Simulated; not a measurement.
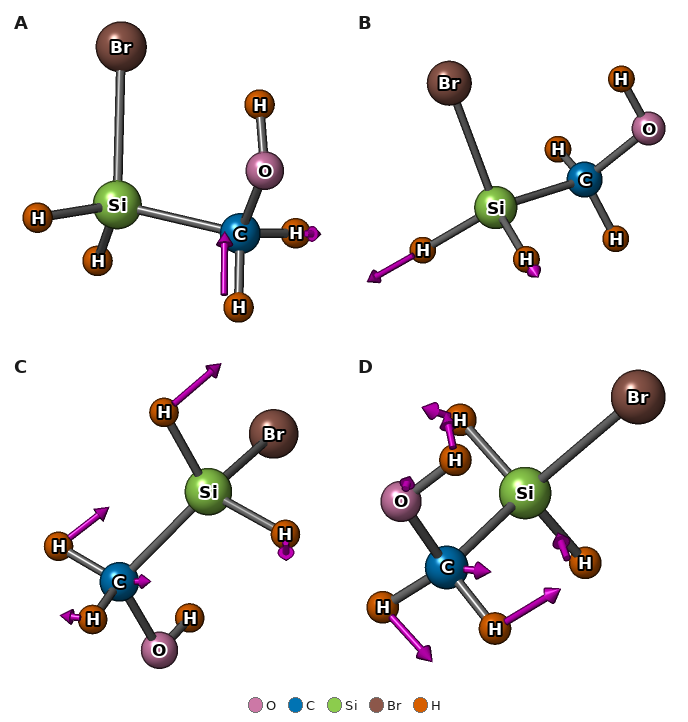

4 normal modes of one molecule or complex, as arrows. Harmonic vibrations computed with RKS PBE0-D4/def2-TZVP at a stationary point of the same level.

> Match the panels to the wavenumbers 152 cm⁻¹, 793 cm⁻¹, 2234 cm⁻¹, 3081 cm⁻¹.

A: 3081 cm⁻¹, C–H stretching
B: 2234 cm⁻¹, Si–H stretching
C: 793 cm⁻¹
D: 152 cm⁻¹

The PBE0-D4/def2-TZVP vibrational analysis behind this (9 atoms in its input) needed 97 s on 4 threads (processor not recorded). The program was a development build.
